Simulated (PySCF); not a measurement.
# RuI6 (-3): ligand-field states

What do calculations give for the ligand-field states of RuI6 (-3)?

Programs: PySCF 2.14.0, with routines of our own; each step states its level. All values are computed. Atoms count from 0.

## (1) The system as given

7 atoms, charge -3, states of the metal's open shell are computed; geometry from: model geometry, bond lengths from ionic radii.

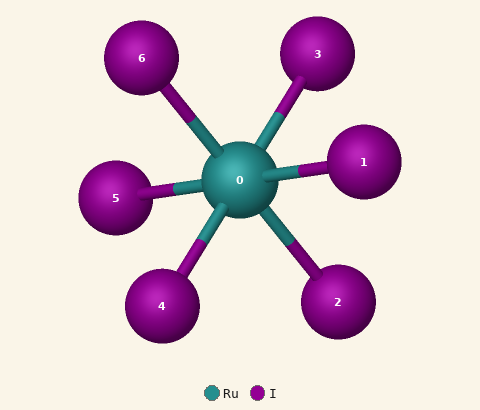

The starting geometry (ruthenium teal, iodine purple); sticks join atoms by distance alone.

## (2) Ligand-field states: state-averaged CASSCF in water

Job settings and geometry (Å):

```
{"job": {"kind": "lf", "basis": {"metal": "x2c-TZVPall", "ligand": "x2c-SVPall"}, "nevpt": true, "solvent": "water"}, "charge": -3, "metal": "Ru", "open_shell": "d5"}
Ru     0.000000     0.000000     0.000000
I      1.937472    -1.118600     1.581940
I      0.000000     2.237200     1.581940
I     -1.937472    -1.118600     1.581940
I      1.937472     1.118600    -1.581940
I     -1.937472     1.118600    -1.581940
I     -0.000000    -2.237200    -1.581940
```

Method: state-averaged CASSCF of the metal d shell, SC-NEVPT2 on the averaged canonical orbitals, state-interaction spin-orbit coupling.

On the command line:

```bash
> OMP_NUM_THREADS=1 python lf_run.py task.json out
```

This one command runs all jobs of the session in turn.

Output:

```text
basis functions 279, electrons 365, active (5e, 5o)
stage 1: DIIS on the effective Fock matrix, level shift 0.30
cycle   1  E = -47197.3213699877  dE = -4.720e+04  max|g| = 1.609e+00
cycle   2  E = -47200.0496534777  dE = -2.728e+00  max|g| = 9.891e-01
cycle   3  E = -47200.9120097496  dE = -8.624e-01  max|g| = 4.205e-01
cycle   4  E = -47200.9388374406  dE = -2.683e-02  max|g| = 1.996e-01
cycle   5  E = -47200.9919719402  dE = -5.313e-02  max|g| = 5.851e-02
cycle   6  E = -47200.9977581929  dE = -5.786e-03  max|g| = 1.852e-02
cycle   7  E = -47200.9985499733  dE = -7.918e-04  max|g| = 1.686e-02
cycle   8  E = -47200.9992364873  dE = -6.865e-04  max|g| = 6.130e-03
cycle   9  E = -47200.9991975560  dE =  3.893e-05  max|g| = 9.139e-03
cycle  10  E = -47200.9992496334  dE = -5.208e-05  max|g| = 7.996e-03
cycle  11  E = -47200.9992835415  dE = -3.391e-05  max|g| = 7.112e-03
cycle  12  E = -47200.9993347173  dE = -5.118e-05  max|g| = 5.321e-03
cycle  13  E = -47200.9993325867  dE =  2.131e-06  max|g| = 5.417e-03
cycle  14  E = -47200.9993141507  dE =  1.844e-05  max|g| = 6.139e-03
cycle  15  E = -47200.9993085597  dE =  5.591e-06  max|g| = 6.349e-03
cycle  16  E = -47200.9992942336  dE =  1.433e-05  max|g| = 6.474e-03
cycle  17  E = -47200.9992138923  dE =  8.034e-05  max|g| = 6.959e-03
cycle  18  E = -47200.9987779182  dE =  4.360e-04  max|g| = 1.607e-02
cycle  19  E = -47200.9962831358  dE =  2.495e-03  max|g| = 3.896e-02
cycle  20  E = -47200.9833674436  dE =  1.292e-02  max|g| = 9.197e-02
cycle  21  E = -47200.9334928491  dE =  4.987e-02  max|g| = 1.905e-01
stage 2: quasi-Newton rotations from the point of smallest gradient
cycle  24  E = -47200.9993735619  dE = -3.884e-05  max|g| = 2.884e-03
cycle  25  E = -47200.9994025947  dE = -2.903e-05  max|g| = 8.077e-04
cycle  26  E = -47200.9994040898  dE = -1.495e-06  max|g| = 3.558e-04
cycle  27  E = -47200.9994042267  dE = -1.369e-07  max|g| = 7.935e-05
cycle  28  E = -47200.9994042391  dE = -1.243e-08  max|g| = 1.740e-05
cycle  29  E = -47200.9994042400  dE = -8.658e-10  max|g| = 7.750e-06
converged average energy = -47200.9994042400

 mult deg   label        CASSCF/cm-1   NEVPT2/cm-1
   2   2   2H                  0.3           0.3
   2   1   2H                  4.6          10.3
   4   2   4G               1676.9       16019.0
   4   1   4G               1679.3       16022.5
   4   1   4F               6155.3       19617.3
   4   1   4F               6148.0       19631.3
   4   1   4F               6150.3       19633.0
   2   3   2T1g             9625.7       23353.0
   6   1   6A1g            -1928.9       24017.8
   2   1   2A2g            11559.1       25444.3
   2   3   2T2g            12988.5       26684.2
   2   1   2H              14864.3       28334.3
   2   1   2H              14866.5       28342.3
   2   1   2G              18555.5       29982.0
   2   1   2G              18558.2       29983.1
   2   1   2G              18562.0       29985.3
   2   1   2F              18204.4       31218.1
   2   2   2F              18198.0       31221.3
   4   1   4A1g            14439.2       37575.9
   4   2   4Eg             15283.1       37961.5
   2   1   2A1g            21277.5       38222.5
   2   1   2A1g            23635.5       40897.4
   2   1   2D              24114.5       42546.8
   2   1   2D              24117.3       42554.2
   4   3   4T2g            19986.1       42679.3
   4   2   4Eg             20563.5       42895.4
   4   1   4A2g            24235.1       43591.1
   2   3   2T2g            25974.7       47853.9
   2   2   2Eg             28813.7       48795.2
   4   3   4T1g            29335.7       50852.4
   2   3   2T1g            29974.9       50906.7
   2   3   2T2g            30628.9       51085.5
   2   3   2T1g            31312.7       51421.8
   2   1   2A2g            31230.5       51432.3
   2   1   2A1g            33442.1       51853.1
   2   2   2Eg             35934.2       53863.6
   2   1   2G              42582.4       56169.0
   2   1   2G              42586.9       56173.2
   2   3   2T1g            38889.5       58623.8
   2   3   2T2g            40033.5       59736.8
   4   3   4T1g            39407.7       64703.5
   4   1   4F              43861.2       68030.0
   2   3   2T1g            50231.4       68035.3
   4   2   4F              43871.6       68079.8
   2   3   2T1g            45616.7       68557.1
   2   1   2D              50398.5       69674.9
   2   2   2D              50401.1       69677.3
   2   1   2A2g            48789.8       73490.9
   2   1   2G              54347.1       74162.8
   2   2   2G              54354.5       74173.6
   2   3   2T2g            56539.6       75301.1
   2   1   2D              53452.3       75954.3
   2   1   2D              53455.5       75958.2
   2   1   2P              62953.7       79358.1
   2   2   2P              62960.3       79380.9
   2   1   2A1g            61200.5       81107.2
   2   1   2D              75208.2       89792.7
   2   1   2D              75216.1       89802.3
   2   2   2D              78357.7       95572.9
   2   1   2D              78363.1       95588.4

spin-orbit levels / cm-1
      0.00  x2  2H 0.67 2H 0.33
   1782.65  x2  2H 1.00
   1789.13  x2  2H 0.67 2H 0.33
  16750.72  x2  4G 0.80 4G 0.16
  16752.22  x2  4G 0.48 4G 0.47
  16935.25  x2  4G 0.66 4G 0.33
  17309.28  x2  4G 0.88 4G 0.10
  17310.98  x2  4G 0.56 4G 0.42
  17610.29  x2  4G 0.66 4G 0.33
  20622.28  x2  4F 0.36 4F 0.32 4F 0.31
  20714.49  x2  4F 0.54 4F 0.21 4F 0.21
  20721.39  x2  4F 0.42 4F 0.42 4F 0.11
  20968.76  x2  4F 0.51 4F 0.26 4F 0.20
  20974.43  x2  4F 0.46 4F 0.39 4F 0.11
  21103.58  x2  4F 0.34 4F 0.33 4F 0.31
  24197.75  x2  2T1g 0.97
  24198.78  x2  2T1g 0.97
  25067.86  x2  2T1g 0.98
  25275.00  x2  6A1g 0.99
  25275.02  x2  6A1g 0.99
  25275.13  x2  6A1g 0.99
  26668.61  x2  2A2g 0.92 2T2g 0.06
  27703.87  x2  2T2g 0.93 2A2g 0.05
  28125.06  x2  2T2g 0.97
  28125.77  x2  2T2g 0.97
  29648.63  x2  2H 0.98
  29656.43  x2  2H 0.98
  30806.38  x2  2G 0.51 2G 0.39 2F 0.05
  30808.03  x2  2G 0.59 2G 0.23 2G 0.11
  31804.28  x2  2G 0.33 2G 0.33 2G 0.33
```

Run time: 6.8 min. Hardware: 1 thread of Arm Neoverse N1, shared host; peak memory 0.67 GiB.

Warnings kept with the result: strongly covalent, metal-shell active space is small for this complex.

In short:

| quantity | value |
| --- | --- |
| spin-orbit constant ζ | 635 cm⁻¹ |

Powder susceptibility:

| T (K) | χT (cm³ K/mol) | μ(eff) |
| --- | --- | --- |
| 2 | 0.454 | 1.91 |
| 5 | 0.456 | 1.91 |
| 10 | 0.460 | 1.92 |
| 20 | 0.467 | 1.93 |
| 30 | 0.474 | 1.95 |
| 50 | 0.487 | 1.97 |
| 75 | 0.505 | 2.01 |
| 100 | 0.522 | 2.04 |
| 150 | 0.557 | 2.11 |
| 200 | 0.591 | 2.17 |
| 250 | 0.626 | 2.24 |
| 300 | 0.660 | 2.30 |

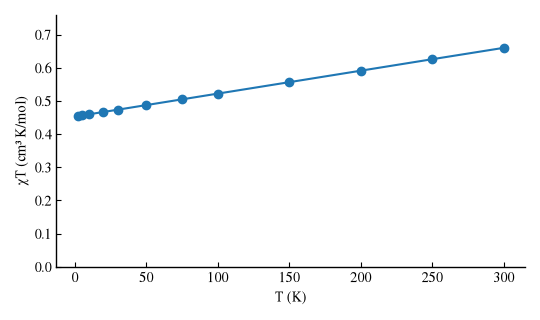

χT against temperature.

Orbitals, density, ELF and potential are computed afterwards from the orbital file.

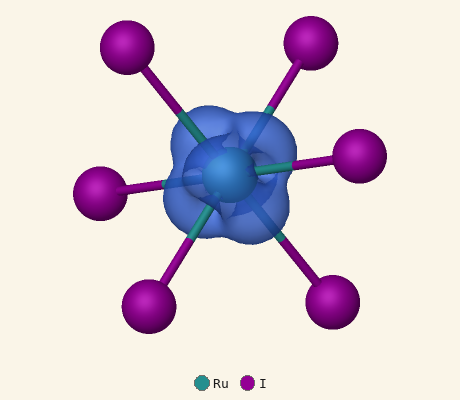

Spin density at ±0.06 e/Å³ (alpha excess blue, beta excess red).

In these pictures sticks join atoms by distance alone, so bonds to metals can be missing or extra.

## (3) Ligand-field states: state-averaged CASSCF (polar angle and twist at [50, 60]°) in water

Job settings and geometry (Å):

```
{"job": {"kind": "lf", "basis": {"metal": "x2c-TZVPall", "ligand": "x2c-SVPall"}, "nevpt": true, "solvent": "water", "reuse": true}, "charge": -3, "metal": "Ru", "open_shell": "d5"}
Ru     0.000000     0.000000     0.000000
I      1.817754    -1.049481     1.761238
I      0.000000     2.098962     1.761238
I     -1.817754    -1.049481     1.761238
I      1.817754     1.049481    -1.761238
I     -1.817754     1.049481    -1.761238
I     -0.000000    -2.098962    -1.761238
```

Method: state-averaged CASSCF of the metal d shell, SC-NEVPT2 on the averaged canonical orbitals, state-interaction spin-orbit coupling.

Output:

```text
basis functions 279, electrons 365, active (5e, 5o)
start from the orbitals of the previous structure
stage 1: DIIS on the effective Fock matrix, level shift 0.30
cycle   1  E = -47198.3727703247  dE = -4.720e+04  max|g| = 9.000e+00
cycle   2  E = -47200.7124290419  dE = -2.340e+00  max|g| = 3.885e-01
cycle   3  E = -47200.9248213217  dE = -2.124e-01  max|g| = 1.894e-01
cycle   4  E = -47200.9555693866  dE = -3.075e-02  max|g| = 8.014e-02
cycle   5  E = -47200.9708086137  dE = -1.524e-02  max|g| = 3.907e-02
cycle   6  E = -47200.9766141523  dE = -5.806e-03  max|g| = 2.572e-02
cycle   7  E = -47200.9764709522  dE =  1.432e-04  max|g| = 2.357e-02
cycle   8  E = -47200.9784340361  dE = -1.963e-03  max|g| = 1.157e-02
cycle   9  E = -47200.9786195233  dE = -1.855e-04  max|g| = 9.607e-03
cycle  10  E = -47200.9784126383  dE =  2.069e-04  max|g| = 1.142e-02
cycle  11  E = -47200.9783649588  dE =  4.768e-05  max|g| = 1.187e-02
cycle  12  E = -47200.9784687352  dE = -1.038e-04  max|g| = 1.096e-02
cycle  13  E = -47200.9771330202  dE =  1.336e-03  max|g| = 2.027e-02
cycle  14  E = -47200.9710308278  dE =  6.102e-03  max|g| = 4.623e-02
cycle  15  E = -47200.9329553783  dE =  3.808e-02  max|g| = 1.350e-01
stage 2: quasi-Newton rotations from the point of smallest gradient
cycle  17  E = -47200.9790368666  dE = -4.173e-04  max|g| = 8.681e-03
cycle  18  E = -47200.9791942783  dE = -1.574e-04  max|g| = 6.140e-03
cycle  19  E = -47200.9792434269  dE = -4.915e-05  max|g| = 1.019e-03
cycle  20  E = -47200.9792450263  dE = -1.599e-06  max|g| = 2.639e-04
cycle  21  E = -47200.9792452384  dE = -2.121e-07  max|g| = 8.065e-05
cycle  22  E = -47200.9792452524  dE = -1.401e-08  max|g| = 1.641e-05
cycle  23  E = -47200.9792452534  dE = -1.011e-09  max|g| = 4.824e-06
converged average energy = -47200.9792452534

 mult deg   label        CASSCF/cm-1   NEVPT2/cm-1
   2   2   2Eg                 0.8           0.8
   2   1   2A1g             1060.1        1184.3
   4   2   4Eg              1810.4       16901.8
   4   1   4A2g             2090.0       17187.8
   4   1   4A1g             6203.2       20557.9
   4   1   4F               6421.6       20599.1
   4   1   4F               6426.3       20607.9
   2   2   2Eg              9771.0       24240.0
   2   1   2A2g             9921.0       24387.5
   6   1   6A1g            -1543.4       25513.4
   2   1   2A2g            11816.9       26429.1
   2   1   2A1g            12975.9       27475.1
   2   2   2Eg             13249.9       27656.7
   2   1   2H              15214.8       29408.8
   2   1   2H              15217.2       29415.6
   2   1   2A1g            18399.4       30596.8
   2   2   2Eg             18930.8       31267.8
   2   1   2F              18080.7       31801.9
   2   1   2F              18084.1       31803.6
   2   1   2A2g            18628.4       32384.8
   2   1   2A1g            21565.3       38886.2
   4   1   4A1g            14733.3       38943.6
   4   2   4Eg             15551.7       39300.5
   2   1   2A1g            23841.2       42408.0
   2   1   2D              24541.6       43831.9
   2   1   2D              24545.2       43842.3
   4   2   4Eg             20115.8       44015.9
   4   2   4Eg             20876.2       44333.2
   4   1   4A1g            20850.8       44471.7
   4   1   4A2g            24329.5       44845.8
   2   1   2A1g            26206.9       49199.4
   2   2   2Eg             26347.6       49290.5
   2   2   2Eg             29032.9       50146.0
   4   1   4A2g            29020.1       51800.2
   2   2   2Eg             30194.6       52222.1
   2   2   2Eg             30625.9       52255.6
   2   1   2A2g            30450.3       52396.8
   2   1   2A2g            30907.6       52462.4
   4   2   4Eg             30148.8       52570.0
   2   1   2A2g            31723.2       52831.3
   2   2   2Eg             31823.7       52911.6
   2   1   2A1g            31660.5       52960.3
   2   1   2A1g            33601.8       53110.5
   2   1   2D              36152.8       55146.2
   2   1   2D              36155.2       55149.9
   2   1   2G              42743.4       57669.7
   2   1   2G              42748.4       57675.7
   2   1   2A2g            38354.5       59288.7
   2   1   2H              39622.7       60270.7
   2   1   2H              39624.7       60271.4
   2   2   2Eg             40121.8       60747.9
   2   1   2A1g            40904.2       61523.4
   4   2   4Eg             39716.5       66389.0
   4   1   4A2g            40703.9       66829.9
   2   2   2Eg             45945.7       69250.0
   2   2   2Eg             50180.3       69746.1
   4   1   4F              44482.4       69837.1
   4   1   4F              44489.3       69845.8
   4   1   4A1g            44615.8       69888.8
   2   1   2A1g            50058.6       70051.9

spin-orbit levels / cm-1
      0.00  x2  2Eg 0.88 2A1g 0.12
   1615.81  x2  2Eg 1.00
   2416.92  x2  2A1g 0.88 2Eg 0.12
  17407.08  x2  4Eg 0.91 4A2g 0.04
  17505.42  x2  4Eg 0.77 4A2g 0.19
  17688.84  x2  4Eg 0.70 4A2g 0.28
  17986.96  x2  4Eg 0.88 4A2g 0.10
  18139.78  x2  4A2g 0.77 4Eg 0.20
  18367.59  x2  4A2g 0.56 4Eg 0.43
  21331.84  x2  4F 0.40 4F 0.38 4A1g 0.21
  21430.57  x2  4A1g 0.54 4F 0.23 4F 0.18
  21437.96  x2  4F 0.33 4A1g 0.33 4F 0.30
  21647.25  x2  4A1g 0.64 4F 0.18 4F 0.15
  21719.38  x2  4F 0.45 4F 0.40 4A1g 0.12
  21874.09  x2  4F 0.45 4F 0.43 4A1g 0.09
  24814.29  x2  2Eg 0.97
  24984.34  x2  2A2g 0.58 2Eg 0.39
  25759.88  x2  2Eg 0.59 2A2g 0.39
  26518.65  x2  6A1g 0.99
  26523.87  x2  6A1g 0.99
  26535.17  x2  6A1g 0.99
  27412.16  x2  2A2g 0.92 2Eg 0.04
  28377.97  x2  2A1g 0.52 2Eg 0.40 2A2g 0.06
  28771.46  x2  2Eg 0.53 2A1g 0.43
  28832.26  x2  2Eg 0.97
  30435.24  x2  2H 0.53 2H 0.45
  30523.81  x2  2H 0.53 2H 0.45
  31361.49  x2  2A1g 0.83 2Eg 0.04 2F 0.04
  31766.09  x2  2Eg 0.92 2F 0.04 2F 0.03
  32673.52  x2  2Eg 0.80 2F 0.09 2F 0.09
```

Run time: 5.2 min. Hardware: 1 thread of Arm Neoverse N1, shared host; peak memory 0.71 GiB.

Warnings kept with the result: strongly covalent, metal-shell active space is small for this complex.

In short:

| quantity | value |
| --- | --- |
| spin-orbit constant ζ | 636 cm⁻¹ |

Powder susceptibility:

| T (K) | χT (cm³ K/mol) | μ(eff) |
| --- | --- | --- |
| 2 | 0.539 | 2.08 |
| 20 | 0.549 | 2.10 |
| 100 | 0.594 | 2.18 |
| 300 | 0.706 | 2.38 |

## (4) Ligand-field states: state-averaged CASSCF (polar angle and twist at [59, 60]°) in water

Job settings and geometry (Å):

```
{"job": {"kind": "lf", "basis": {"metal": "x2c-TZVPall", "ligand": "x2c-SVPall"}, "nevpt": true, "solvent": "water", "reuse": true}, "charge": -3, "metal": "Ru", "open_shell": "d5"}
Ru     0.000000     0.000000     0.000000
I      2.033981    -1.174319     1.411204
I      0.000000     2.348638     1.411204
I     -2.033981    -1.174319     1.411204
I      2.033981     1.174319    -1.411204
I     -2.033981     1.174319    -1.411204
I     -0.000000    -2.348638    -1.411204
```

Level: state-averaged CASSCF of the metal d shell, SC-NEVPT2 on the averaged canonical orbitals, state-interaction spin-orbit coupling.

Output:

```text
basis functions 279, electrons 365, active (5e, 5o)
start from the orbitals of the previous structure
stage 1: DIIS on the effective Fock matrix, level shift 0.30
cycle   1  E = -47194.6850749136  dE = -4.719e+04  max|g| = 1.561e+01
cycle   2  E = -47200.3044431958  dE = -5.619e+00  max|g| = 6.115e-01
cycle   3  E = -47200.8359351341  dE = -5.315e-01  max|g| = 2.790e-01
cycle   4  E = -47200.8027821996  dE =  3.315e-02  max|g| = 2.718e-01
cycle   5  E = -47200.7810139451  dE =  2.177e-02  max|g| = 2.970e-01
cycle   6  E = -47200.7933067476  dE = -1.229e-02  max|g| = 2.744e-01
cycle   7  E = -47200.8653250451  dE = -7.202e-02  max|g| = 1.624e-01
cycle   8  E = -47200.9271809941  dE = -6.186e-02  max|g| = 8.407e-02
cycle   9  E = -47200.9646552028  dE = -3.747e-02  max|g| = 7.015e-02
cycle  10  E = -47200.9520644602  dE =  1.259e-02  max|g| = 9.545e-02
cycle  11  E = -47200.8921429629  dE =  5.992e-02  max|g| = 2.017e-01
cycle  12  E = -47200.6730768811  dE =  2.191e-01  max|g| = 3.786e-01
cycle  13  E = -47200.4104143730  dE =  2.627e-01  max|g| = 5.039e-01
cycle  14  E = -47200.3306845843  dE =  7.973e-02  max|g| = 5.682e-01
cycle  15  E = -47200.4242390602  dE = -9.355e-02  max|g| = 5.120e-01
stage 2: quasi-Newton rotations from the point of smallest gradient
cycle  17  E = -47200.9652830465  dE = -6.278e-04  max|g| = 9.459e-02
cycle  18  E = -47200.9839134122  dE = -1.863e-02  max|g| = 1.022e-02
cycle  19  E = -47200.9843680041  dE = -4.546e-04  max|g| = 2.124e-03
cycle  20  E = -47200.9844202908  dE = -5.229e-05  max|g| = 1.108e-03
cycle  21  E = -47200.9844244945  dE = -4.204e-06  max|g| = 3.681e-04
cycle  22  E = -47200.9844248772  dE = -3.826e-07  max|g| = 7.937e-05
cycle  23  E = -47200.9844249016  dE = -2.443e-08  max|g| = 2.064e-05
cycle  24  E = -47200.9844249026  dE = -9.968e-10  max|g| = 1.103e-05
cycle  25  E = -47200.9844249027  dE = -1.382e-10  max|g| = 1.518e-06
converged average energy = -47200.9844249027

 mult deg   label        CASSCF/cm-1   NEVPT2/cm-1
   2   1   2A1g                0.0           0.0
   2   2   2Eg               942.2        1215.3
   4   1   4A2g             2066.5       17082.1
   4   2   4Eg              2269.8       17338.6
   4   2   4Eg              6597.8       20843.1
   4   1   4A1g             6742.3       20856.2
   2   1   2A2g            10029.4       24435.9
   2   2   2Eg             10183.6       24620.3
   6   1   6A1g            -1280.3       25644.0
   2   1   2A2g            12108.8       26681.3
   2   2   2Eg             13323.8       27735.9
   2   1   2A1g            13747.2       28083.7
   2   2   2Eg             15481.1       29659.2
   2   2   2Eg             19083.8       31593.1
   2   1   2A1g            19131.8       31599.6
   2   2   2Eg             18493.6       31827.6
   2   1   2A2g            18572.7       32351.1
   2   1   2A1g            21865.5       38987.4
   4   1   4A1g            15027.1       39103.5
   4   2   4Eg             15839.1       39466.7
   2   1   2A1g            24132.7       42712.9
   4   1   4A1g            20193.9       44008.5
   2   2   2Eg             24820.4       44020.9
   4   2   4Eg             20807.4       44428.2
   4   2   4Eg             21173.3       44486.5
   4   1   4A2g            24647.2       45023.1
   2   2   2Eg             26534.8       49383.2
   2   1   2A1g            26675.6       49426.2
   2   2   2Eg             29317.3       50298.0
   4   2   4Eg             29597.3       52191.9
   2   1   2A1g            30625.4       52225.3
   2   1   2A2g            30361.1       52304.9
   2   2   2Eg             30667.2       52510.6
   2   2   2Eg             31685.0       52836.5
   2   2   2Eg             31549.0       52845.4
   2   1   2A2g            31593.0       52850.8
   4   1   4A2g            30842.9       52930.4
   2   1   2A2g            32409.3       53215.4
   2   1   2A1g            33899.8       53285.8
   2   2   2Eg             36438.1       55307.8
   2   2   2Eg             42993.2       57806.2
   2   2   2Eg             39067.0       59789.3
   2   1   2A1g            40127.6       60824.0
   2   1   2A2g            40366.5       60902.3
   2   2   2Eg             40852.2       61294.4
   4   1   4A2g            39710.1       66363.3
   4   2   4Eg             40538.1       66718.1
   2   1   2A2g            45723.5       69043.3
   2   2   2Eg             50871.7       69835.0
   4   1   4A1g            44625.2       69871.3
   4   1   4F              44776.7       69945.8
   4   1   4F              44779.0       69948.6
   2   2   2Eg             46863.6       70357.1
   2   2   2Eg             50670.3       70878.0
   2   1   2A2g            50751.6       71468.7
   2   1   2A1g            51705.3       71896.8
   2   1   2A2g            49341.5       73955.8
   2   1   2A1g            56155.8       76017.2
   2   2   2Eg             54093.2       76166.7
   2   2   2Eg             54994.5       76927.2

spin-orbit levels / cm-1
      0.00  x2  2A1g 0.68 2Eg 0.32
   1903.49  x2  2Eg 0.68 2A1g 0.32
   2333.84  x2  2Eg 1.00
  17325.63  x2  4A2g 0.64 4Eg 0.31
  17380.08  x2  4A2g 0.62 4Eg 0.35
  17638.04  x2  4Eg 0.89 4A2g 0.09
  17942.59  x2  4Eg 0.65 4A2g 0.33
  18000.49  x2  4Eg 0.90 4A2g 0.08
  18261.54  x2  4Eg 0.79 4A2g 0.20
  21238.02  x2  4Eg 0.52 4A1g 0.46
  21345.53  x2  4Eg 0.55 4A1g 0.41
  21360.66  x2  4Eg 0.90 4A1g 0.06
  21567.83  x2  4Eg 0.97
  21642.86  x2  4A1g 0.56 4Eg 0.41
  21760.96  x2  4Eg 0.52 4A1g 0.45
  24720.71  x2  2A2g 0.72 2Eg 0.26
  24921.93  x2  2Eg 0.96
  25685.65  x2  2Eg 0.72 2A2g 0.26
  26304.36  x2  6A1g 0.99
  26312.45  x2  6A1g 0.99
  26316.32  x2  6A1g 0.99
  27318.96  x2  2A2g 0.92 2Eg 0.04
  28262.19  x2  2Eg 0.82 2A1g 0.11 2A2g 0.06
  28595.49  x2  2Eg 0.96
  28856.96  x2  2A1g 0.85 2Eg 0.12
  30313.82  x2  2Eg 0.98
  30446.39  x2  2Eg 0.98
  31703.74  x2  2Eg 0.56 2Eg 0.43
  31788.02  x2  2A1g 0.54 2Eg 0.38 2A2g 0.06
  32511.94  x2  2Eg 0.49 2Eg 0.34 2A1g 0.13
```

Wall time 5.5 min (1 thread of Arm Neoverse N1, shared host); peak memory 0.71 GiB.

Warnings kept with the result: strongly covalent, metal-shell active space is small for this complex.

From this job:

| quantity | value |
| --- | --- |
| spin-orbit constant ζ | 636 cm⁻¹ |

Powder susceptibility:

| T (K) | χT (cm³ K/mol) | μ(eff) |
| --- | --- | --- |
| 2 | 0.547 | 2.09 |
| 20 | 0.555 | 2.11 |
| 100 | 0.593 | 2.18 |
| 300 | 0.689 | 2.35 |

(Continued in part 2 of 3.)
